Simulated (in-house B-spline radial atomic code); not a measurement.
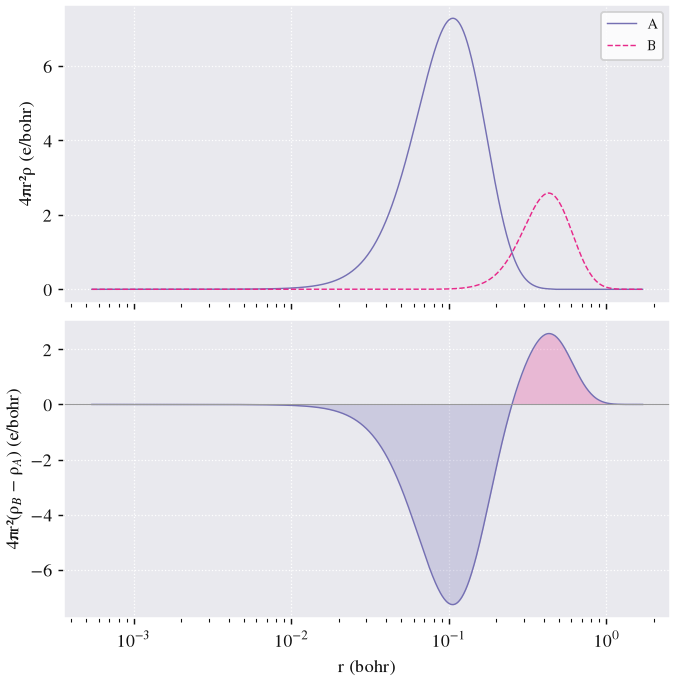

The rubidium ion Rb³⁶⁺ was computed in two configurations: 2p1 (open shells shared over both j by 2j + 1); 4f1 (open shells shared over both j by 2j + 1). All numbers are computed, not measured: Dirac-Hartree-Fock, average of configuration, Fermi nucleus, basis-set limit (an in-house B-spline radial code).

The plot shows both radial densities and the radial density of run B less that of run A; on the logarithmic r axis, areas aren't charges.

### Assign A and B and describe the change of the density.

A is 2p1 (open shells shared over both j by 2j + 1); B is 4f1 (open shells shared over both j by 2j + 1). B holds 0.91 electrons more than A where the difference is positive (most at r = 0.43 bohr) and 0.91 electrons fewer where it is negative (most at r = 0.11 bohr), with no net change. The energy of B less that of A is 3541 eV.

Time and hardware: of two timed runs behind this, the shorter needed 0.11 s of wall time and the longer 0.22 s, on one thread (processor not recorded).
